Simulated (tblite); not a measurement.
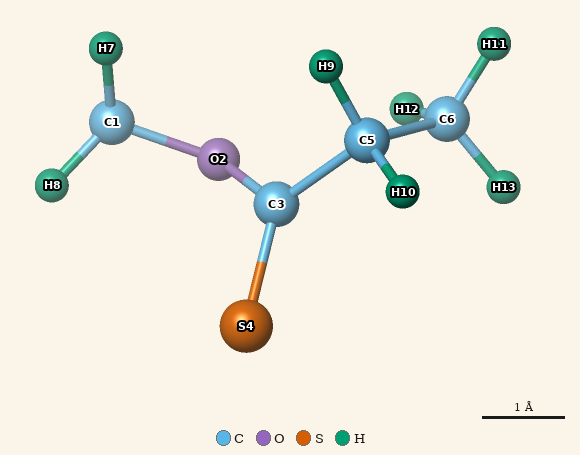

Starting structure of C4H7OS (multiplicity 2). The picture is a ball-and-stick view, seen at a tilt.

Level of theory: tblite, GFN2-xTB geometry optimisation, gas phase.

```xyz
13

C     2.3887    0.6894    0.1562
O     1.1741    0.1079    0.5307
C     0.4161   -0.6828   -0.3184
S     0.9155   -2.2009   -0.6939
C    -0.8678   -0.1437   -0.9032
C    -1.7366    0.1747    0.2645
H     2.2560    1.4815   -0.6363
H     3.1931   -0.0272   -0.0653
H    -0.5437    0.7458   -1.4877
H    -1.3188   -0.9445   -1.5618
H    -2.4513    0.9934    0.0713
H    -1.1374    0.5159    1.1633
H    -2.2923   -0.7089    0.6016
```

> What does the optimiser find from here?

The atom that moves furthest after the best rigid fit is H7 (1.05 Å). Largest moves by element: H 1.05 Å, O 1.02 Å, C 0.36 Å, S 0.28 Å. Some distances before and after: C1–O2 1.398 → 1.309 Å, C1–H7 1.128 → 1.072 Å, O2–C3 1.386 → 1.330 Å, C5–C6 1.490 → 1.532 Å. Among the angles between lasting bonds that change: H7–C1–H8 113.7° → 123.5°, O2–C3–C5 119.9° → 113.3°, O2–C1–H8 114.7° → 121.0°. Among other motions, groups turn about O2–C3 by about 75°, C5–C6 by about 25°, C3–C5 by about 25°. After 71 geometry steps the energy has fallen by 1.447 eV. The run took 0.36 s on 1 thread of Arm Neoverse V1, with other jobs on the host.

Step by step:

| step | E − E(0), eV |
| --- | --- |
| 0 | 0.0000 |
| 1 | -0.1871 |
| 2 | -0.2790 |
| 3 | -0.3331 |
| 4 | -0.3610 |
| 5 | -0.3769 |
| 6 | -0.3939 |
| 7 | -0.4163 |
| 8 | -0.4463 |
| 9 | -0.4891 |
| 10 | -0.5526 |
| 13 | -0.8532 |
| 16 | -0.9965 |
| 20 | -1.2502 |
| 23 | -1.3367 |
| 26 | -1.3642 |
| 29 | -1.3789 |
| 32 | -1.3919 |
| 36 | -1.3981 |
| 39 | -1.4038 |
| 42 | -1.4110 |
| 45 | -1.4266 |
| 49 | -1.4385 |
| 52 | -1.4432 |
| 55 | -1.4445 |
| 58 | -1.4450 |
| 61 | -1.4459 |
| 65 | -1.4465 |
| 68 | -1.4468 |
| 71 | -1.4468 |

Final geometry:

```xyz
13

C     2.4813    0.4964    0.0013
O     1.2305    0.5739   -0.3755
C     0.4453   -0.4747   -0.6059
S     0.9609   -2.0382   -0.4763
C    -0.9659   -0.0964   -0.9414
C    -1.7797    0.1213    0.3379
H     2.9864    1.4342    0.1227
H     2.9531   -0.4577    0.1639
H    -0.9620    0.8216   -1.5331
H    -1.4137   -0.8999   -1.5263
H    -2.8043    0.3825    0.0871
H    -1.3498    0.9249    0.9317
H    -1.7866   -0.7874    0.9349
```

The end point in the same view:

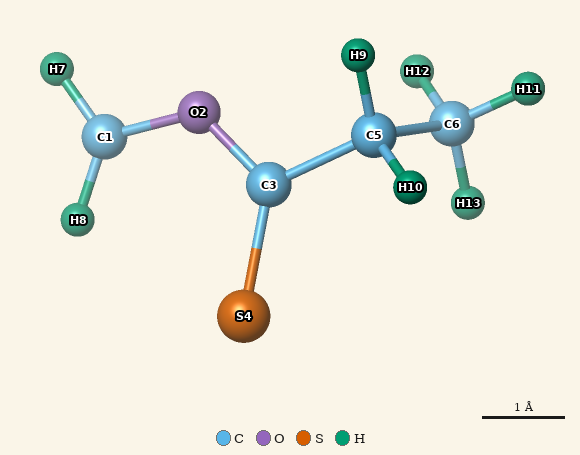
